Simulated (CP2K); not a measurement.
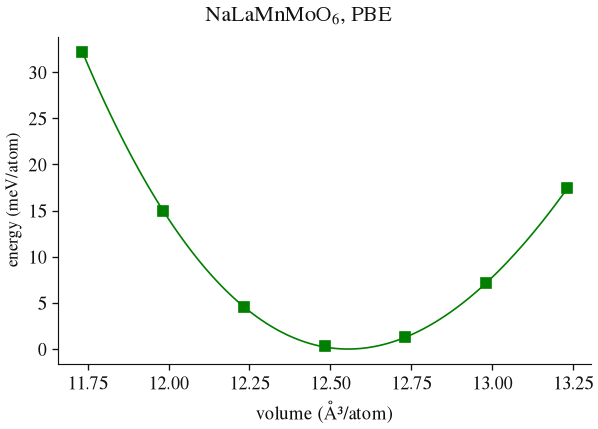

The picture above shows the energy against volume for NaLaMnMoO₆, space group P2_1 (No. 4) (cell built by us, not taken from a database).

The given structure:
```cif
data_structure
_symmetry_space_group_name_H-M 'P 1'
_symmetry_Int_Tables_number 1
_cell_length_a 5.5574
_cell_length_b 5.5979
_cell_length_c 8.0249
_cell_angle_alpha 90.000
_cell_angle_beta 90.444
_cell_angle_gamma 90.000
_cell_volume 249.64
loop_
_atom_site_label
_atom_site_type_symbol
_atom_site_fract_x
_atom_site_fract_y
_atom_site_fract_z
_atom_site_occupancy
Na1 Na 0.75008 0.51572 0.49924 1
Na2 Na 0.24992 0.01572 0.50076 1
La1 La 0.25715 0.95896 0.99937 1
La2 La 0.74285 0.45896 0.00063 1
Mn1 Mn 0.24767 0.48762 0.25607 1
Mn2 Mn 0.75233 0.98762 0.74393 1
Mo1 Mo 0.75559 0.99666 0.27090 1
Mo2 Mo 0.24441 0.49666 0.72910 1
O1 O 0.67335 0.97830 0.49061 1
O2 O 0.03402 0.81017 0.27726 1
O3 O 0.93353 0.28910 0.28026 1
O4 O 0.47817 0.20966 0.19922 1
O5 O 0.54435 0.73563 0.20079 1
O6 O 0.82956 0.01818 0.00392 1
O7 O 0.32665 0.47830 0.50939 1
O8 O 0.96598 0.31017 0.72274 1
O9 O 0.06647 0.78910 0.71974 1
O10 O 0.52183 0.70966 0.80078 1
O11 O 0.45565 0.23563 0.79921 1
O12 O 0.17044 0.51818 0.99608 1
```

How it was computed, with CP2K 2026.2: DFT in Gaussian orbitals with a plane-wave density, collinear spins; energies at scaled volumes of the given cell, shape and fractions fixed, counted from the fit's minimum, third-order Birch-Murnaghan fit. Level: PBE, collinear spin.

k mesh 4×4×3; occupations Fermi–Dirac; smearing width 0.01 eV; potentials GTH PBE with SR DZVP basis; density cutoff 17690 eV; program settings ngrids 4, basis sets Na DZVP-MOLOPT-SR-GTH-q9, basis sets La DZVP-MOLOPT-SR-GTH-q11, basis sets Mn DZVP-MOLOPT-SR-GTH-q15, basis sets Mo DZVP-MOLOPT-SR-GTH-q14.

From this curve and the settings, what does the calculation give for the pressure at the same points?

The pressure falls from 13.41 GPa at volume 11.73 Å³/atom to −7.89 GPa at 13.23 Å³/atom, and changes sign near 12.56 Å³/atom.

```tsv
volume (Å³/atom)	pressure (GPa)
11.73	13.41
11.98	8.84
12.23	4.73
12.48	1.05
12.73	-2.26
12.98	-5.23
13.23	-7.89
```

Note: shape and atomic fractions are frozen while scaling, which makes layered, chain and framework solids too stiff.

Timing: the PBE equation of state behind this (20 atoms in its input) took 28 min on 6 threads of Arm Neoverse V1. The host was shared, so the time is rough.
